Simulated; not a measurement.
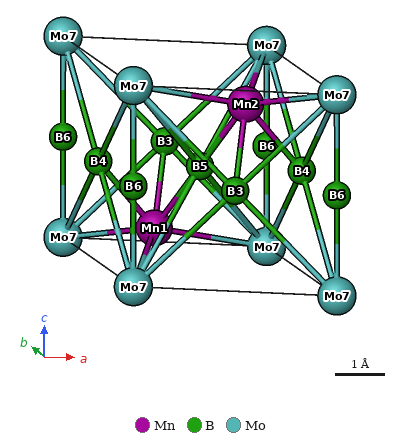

Fig. 1: The input geometry (ball-and-stick view of the cell of the calculation, seen slightly off an axis; atoms are numbered from 1 in the order of the input). An atom can appear more than once, as a periodic image.

## Mn2MoB4: single-point calculation

The run: single-point calculation of Mn2MoB4 (P-3m1, 7 atoms in the cell). Method and program: DFT, PBE, plane waves, PAW, no spin polarisation.

The structure was made by a generator, so it may or may not be a known phase. Figures and captions count atoms from 1; the log counts them from 0 in places.

Input file
```yaml
crystal:
  lattice:
    - [4.2650465767, 0.0, 0.0]
    - [-2.1325232883, 3.6936386838, 0.0]
    - [0.0, 0.0, 4.2901346365]
  atoms:
    - { symbol: Mn, position: [0.3333333333, 0.6666666667, 0.1438752491] }
    - { symbol: Mn, position: [0.6666666667, 0.3333333333, 0.8561247509] }
    - { symbol: B, position: [0.5, 0.0, 0.5] }
    - { symbol: B, position: [0.0, 0.5, 0.5] }
    - { symbol: B, position: [0.5, 0.5, 0.5] }
    - { symbol: B, position: [0.0, 0.0, 0.5] }
    - { symbol: Mo, position: [0.0, 0.0, 0.0] }
basis:
  ecutwfc: 420
kpoints:
  mp_grid: { grid: [12, 12, 10] }
hamiltonian:
  xc: pbe
scf:
  occupations: { method: gaussian, width: 0.001 }
output:
  forces: true
  eigenvalues: true
  stress: true
```

Hardware: 1 thread of Intel Xeon @ 2.50GHz (Skylake/Cascade Lake), 12 GiB of memory available, shared host.

Command:
```bash
dft run input.yaml --threads 1 --pin off --max-ram 2560MiB --backend cpu --events-out ev --progress --plain --runs-dir out
```

Output
```
Engine: dft, x86_64-unknown-linux-gnu
Pseudopotentials: kind: paw
Pseudopotential: Mn, paw, valence charge 15, recommended cutoff 420 eV (normal), Mn.paw
Pseudopotential: B, paw, valence charge 3, recommended cutoff 420 eV (normal), B.paw
Pseudopotential: Mo, paw, valence charge 14, recommended cutoff 420 eV (normal), Mo.paw
Functional definition: PBE
  parameter kappa = 0.804
  parameter beta = 0.06672455060314922
  exchange = pbe_x(kappa = kappa, mu = beta*pi^2/3)
  correlation = pbe_c(beta = beta)
Crystal: 7 atoms, lattice volume = 67.585 Å³
Basis set: ecut = 420 eV, 1317 PW (Γ), exchange–correlation on 60×60×60 points (8 copies of the dense FFT grid, shifted against one another)
Bands: 35, of which v1, the nominal top of the filled ones, is band 28 counted from 1 (27 counted from 0)
Symmetry: 12 space group operations
Space group: P-3m1 (ITA 164), of the structure as read, at distance tolerance 4.1e-5 Å
k-points: 162 of 1440
Non-local potential: Mn, projectors of the file, l = 0: 3, l = 1: 2, l = 2: 3, l = 3: 1
Non-local potential: B, projectors of the file, l = 0: 2, l = 1: 2, l = 2: 1
Non-local potential: Mo, projectors of the file, l = 0: 3, l = 1: 2, l = 2: 2, l = 3: 1
PAW form: soft (Blöchl's): semilocal exchange-correlation on the pseudo side does not see the compensation charge
PAW one-centre angular grid: Mn, 590 points (default); XC on 64 Gauss nodes
PAW one-centre angular grid: B, 110 points (default); XC on 64 Gauss nodes
PAW one-centre angular grid: Mo, 590 points (default); XC on 64 Gauss nodes
Initial density: superposition of atomic densities (neutral atoms: chi_scale 0, normalization atom), corrected by the library's trained network
Initial wavefunctions: pseudopotential atomic-orbital guess
Functional: x = pbe(κ = 0.804, μ = 0.2195149727645171), c = pbe(β = 0.06672455060314922)
SCF iter   1: F=—  HF=-13372.210032 eV  |F-HF|=—  |Δ(HF+E_count)|=         —  Δρ=2.02e-2  dr2=1.32e-1  ethr=1.77e-3  ⟨swp⟩=6.2  Hψ=21348  notcnv=0
preconditioner: auto → Kerker (q_TF=auto, 2.644 Å⁻¹)  [metal: Δε(μ)=0.001 eV  Ē_g=5.618 eV  σ=0.001 eV  W_gap=0.36  n_scr=20 (ndim 8)  ℏωp=25.6 eV  f_vac=0.000  D(μ)=16.75/eV (n_scr^D=338)]
SCF iter   2: F=—  HF=-13372.183848 eV  |F-HF|=—  |Δ(HF+E_count)|=   2.62e-2  Δρ=8.09e-3  dr2=2.48e-2  ethr=2.36e-4  ⟨swp⟩=2.0  Hψ=7734  notcnv=0  defer=291
preconditioner: auto → Resta (q_TF=auto, 2.644 Å⁻¹)  ε∞=21.8  [insulator: Δε(μ)=0.001 eV  Ē_g=5.608 eV  σ=0.001 eV  W_gap=0.62  n_scr=20 (ndim 8)  ℏωp=25.6 eV  f_vac=0.000  D(μ)=16.74/eV (n_scr^D=338)  ε∞_Penn≈21.8]
SCF iter   3: F=—  HF=-13372.179609 eV  |F-HF|=—  |Δ(HF+E_count)|=   4.24e-3  Δρ=1.83e-3  dr2=1.21e-3  ethr=4.44e-5  ⟨swp⟩=2.5  Hψ=8852  notcnv=0  defer=347
SCF iter   4: F=—  HF=-13372.179500 eV  |F-HF|=—  |Δ(HF+E_count)|=   1.09e-4  Δρ=4.90e-4  dr2=1.01e-4  ethr=2.15e-6  ⟨swp⟩=2.1  Hψ=8788  notcnv=0  defer=347
SCF iter   5: F=—  HF=-13372.179494 eV  |F-HF|=—  |Δ(HF+E_count)|=   6.42e-6  Δρ=1.88e-4  dr2=1.83e-5  ethr=1.81e-7  ⟨swp⟩=2.9  Hψ=10423  notcnv=0  defer=347
SCF iter   6: F=—  HF=-13372.179521 eV  |F-HF|=—  |Δ(HF+E_count)|=   2.73e-5  Δρ=3.65e-5  dr2=9.00e-7  ethr=3.27e-8  ⟨swp⟩=2.2  Hψ=7066  notcnv=0  defer=347
SCF iter   7: F=-13372.179521 eV  HF=-13372.179521 eV  |F-HF|=8.30e-9  |Δ(HF+E_count)|=   3.63e-8  Δρ=8.34e-6  dr2=2.48e-8  ethr=1.79e-10  ⟨swp⟩=8.8  Hψ=24478  notcnv=0
SCF 1 converged in 7 iterations: F = -13372.179521 eV  dr2 = 2.48e-8
  greatest PAW one-centre occupation: 1.000 electrons in one spin orbital (limit 2), on the Mn atom at site 1 (counted from 0), in its partial waves of l = 0
```

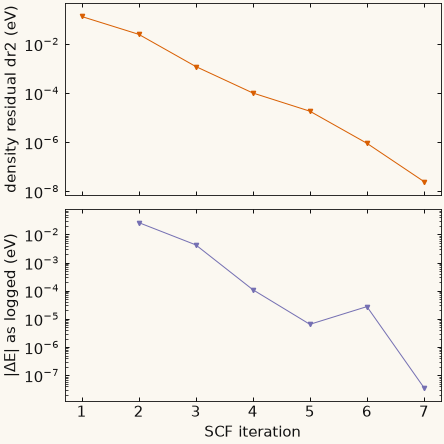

Fig. 2: Convergence of the self-consistent field: density residual dr2 and size of the energy change against the SCF iteration. The residual falls at every step.

```
SCF converged after 7 iterations
Free energy (F): -13372.179521 eV
Harris-Foulkes:  -13372.179521 eV  (|F-HF|=8.30e-9)
Internal energy: -13372.179512 eV  (E = F + TS)
E sigma→0 (E₀):  -13372.179516 eV
Entropy (-TS):   -0.000009 eV (-0.001 meV/atom)
Fermi energy:    15.855302 eV
--- Per-component energies (eV) ---
  E_band       = -472.451847
  E_kinetic    = 1246.091399
  E_local      = -5442.532613  (includes V_loc(G=0)·N_el)
  E_nonlocal   = 666.789952
  E_hartree    = 2238.916125
  E_xc         = -541.478209
  E_vxc        = -675.769544  (∫ρ·V_xc dr)
  E_paw        = -6110.574521  (= ΣΔE_a)
  E_vpaw       = -744.861892  (= ΣTr[D̂ρ^β])
  E_aug_tail   = 0.000027  (compensation charges beyond the density's cutoff)
  E_ewald      = -5429.391672
  E_smearing   = -0.000009  (= −TS)
  E_closure    = 0.000000  (closes the sum)
  Σ components = -13372.179521   (vs F -13372.179521, Δ=0.00e0)
--- Forces (eV/Å), atoms counted from 1 ---
  atom   1  Mn    -0.00000000    -0.00000000    -0.07117762
  atom   2  Mn     0.00000000     0.00000000     0.07117762
  atom   3  B      0.00000000     0.00000000     0.00000000
  atom   4  B      0.00000000     0.00000000     0.00000000
  atom   5  B      0.00000000     0.00000000     0.00000000
  atom   6  B      0.00000000     0.00000000     0.00000000
  atom   7  Mo    -0.00000000     0.00000000     0.00000000
  max |Σ_I F_I| component: 4.63e-18 eV/Å
--- Stress (GPa, compression-positive) ---
       -0.102503       0.000000       0.000000
        0.000000      -0.102503       0.000000
        0.000000       0.000000       0.090049
  P = ⅓ Tr σ = -0.0383 GPa (-0.383 kbar)
--- Band table (eV; the first three rows and the last of 162) ---
  k-point 0: bands = ["-63.3271", "-63.3058", "-45.2344", "-32.1561", "-32.1561", "-32.1348", "-32.1106", "-32.0873", "-32.0873", "-19.4473", "-19.3659", "-19.3659", "2.4406", "9.1936", "9.6873", "9.6873", "10.6225", "11.0896", "11.6686", "11.6686", "12.4674", "12.7052", "12.7052", "12.9217", "12.9217", "13.8639", "13.8639", "16.3433", "16.3433", "16.6740", "16.6740", "16.8348", "17.6748", "18.7393", "19.2264"]
  k-point 1: bands = ["-63.3271", "-63.3058", "-45.2344", "-32.1562", "-32.1562", "-32.1350", "-32.1105", "-32.0872", "-32.0872", "-19.4476", "-19.3658", "-19.3658", "2.4997", "9.2321", "9.5929", "9.5929", "10.4473", "10.9123", "11.6263", "11.6263", "12.7416", "12.7467", "12.7467", "13.0763", "13.0763", "13.8975", "13.8975", "16.2933", "16.2933", "16.6643", "16.7327", "16.7327", "17.6893", "18.3517", "19.0870"]
  k-point 2: bands = ["-63.3272", "-63.3058", "-45.2344", "-32.1564", "-32.1564", "-32.1356", "-32.1104", "-32.0870", "-32.0870", "-19.4484", "-19.3655", "-19.3655", "2.6644", "9.3108", "9.3768", "9.3768", "9.7582", "11.0585", "11.5251", "11.5251", "12.8625", "12.8625", "13.1136", "13.4029", "13.4029", "14.0274", "14.0274", "16.1851", "16.1851", "16.2254", "16.8664", "16.8664", "16.9605", "18.7416", "18.7849"]
  k-point 161: bands = ["-63.3164", "-63.3164", "-45.2367", "-32.1630", "-32.1588", "-32.1588", "-32.0888", "-32.0888", "-32.0720", "-19.4458", "-19.3701", "-19.3701", "5.5638", "5.5638", "5.8373", "10.9213", "10.9855", "10.9855", "11.6361", "11.6361", "12.9452", "13.5988", "14.0860", "14.4194", "14.4194", "14.8339", "14.9714", "14.9714", "15.4057", "15.4057", "16.1384", "17.4393", "17.4393", "17.8644", "17.8644"]
```

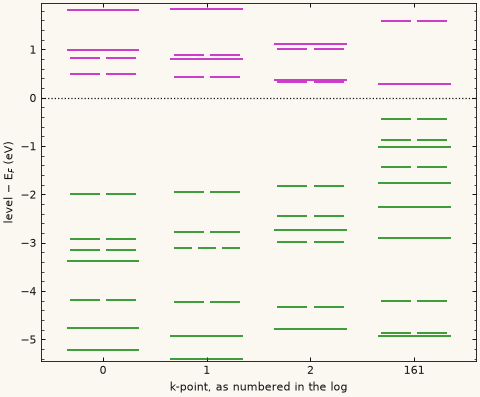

Fig. 3: Kohn–Sham levels near the Fermi level (dotted) at the few k-points that the log prints; levels within 0.02 eV of each other stand side by side. The system is metallic on the full mesh.

Results in brief

```tsv
quantity	value
outcome	converged
space group (tolerance 0.01 Å)	P-3m1 (164)
electrons treated	56
free energy	−13372.1795 eV
Fermi energy	15.855 eV
gap on the k-point mesh	none (metallic)
pressure	−0.04 GPa
largest force (length of the vector)	0.071 eV/Å
wall time	28 s
peak memory	0.61 GiB
```

Settings chosen away from the usual ones: scf.occupations.width set to 0.001 (from 0.1). The run has no spin polarisation, so a magnetic state may lie lower.
